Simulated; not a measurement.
Pt (Fm-3m, No. 225): the input geometry of a calculation.

```cif
data_structure
_symmetry_space_group_name_H-M 'Fm-3m'
_symmetry_Int_Tables_number 225
_cell_length_a 3.9724
_cell_length_b 3.9724
_cell_length_c 3.9724
_cell_angle_alpha 90.000
_cell_angle_beta 90.000
_cell_angle_gamma 90.000
_cell_volume 62.68
loop_
_atom_site_label
_atom_site_type_symbol
_atom_site_symmetry_multiplicity
_atom_site_Wyckoff_symbol
_atom_site_fract_x
_atom_site_fract_y
_atom_site_fract_z
_atom_site_occupancy
Pt1 Pt 4 a 0.00000 0.00000 0.00000 1
```

### What will a HAADF-like image along [111] show? The image is simulated as a sum over atoms of Z^1.6, blurred by a 0.77 Å probe (no channelling). Shot noise was added.

The columns repeat on a hexagonal net with a repeat of 1.62 Å (plane group p6mm). All columns are alike (Pt). The shortest distance between visible columns is 1.62 Å in projection. Along the beam the structure repeats every 6.88 Å (by the cell; the image doesn't show it).

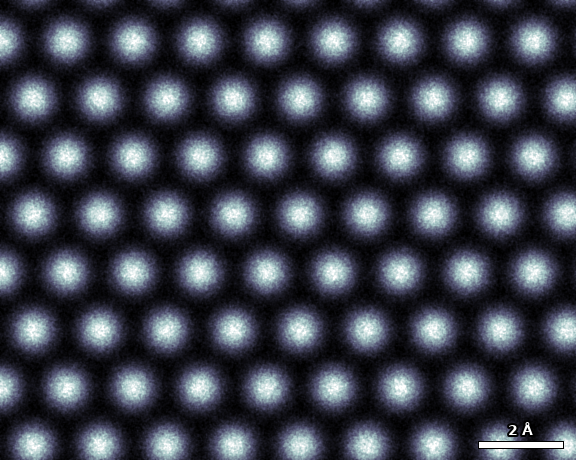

The simulated image.

Timing: a run of the PBE single point with spin-orbit coupling behind this took 38 s of wall time on 4 threads (processor not recorded). The program was a development build.
